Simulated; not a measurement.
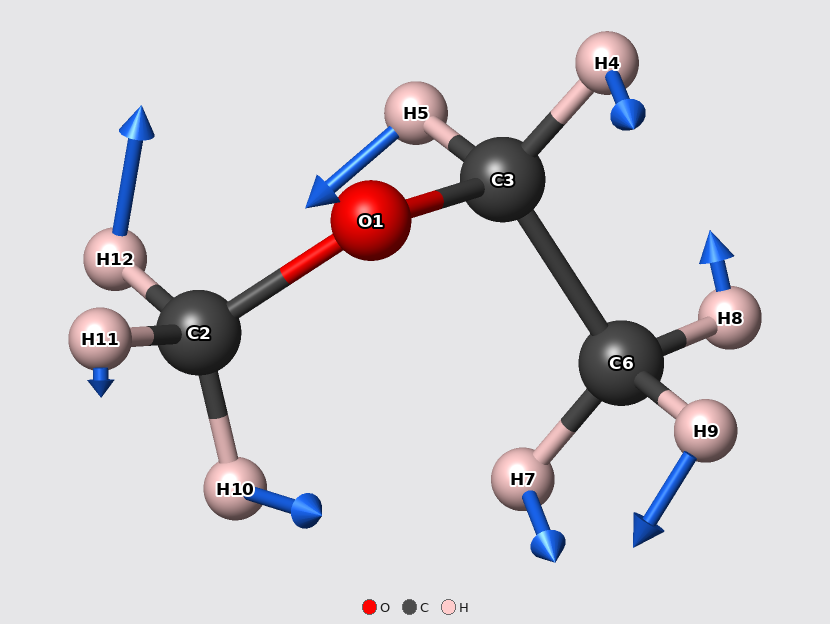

The arrows show one normal mode. Harmonic vibrations computed with RKS PBE0-D4/def2-TZVP at a stationary point of the same level.

Q: Describe the motion.

A: Mostly H–C–H bending.

Q: At what wavenumber does it lie?

A: 1508 cm⁻¹; it is mode 22 of 30 counted from the lowest.

Run time: the PBE0-D4/def2-TZVP vibrational analysis behind this (12 atoms in its input) took 2.5 min on 4 threads (processor not recorded). The program was a development build.
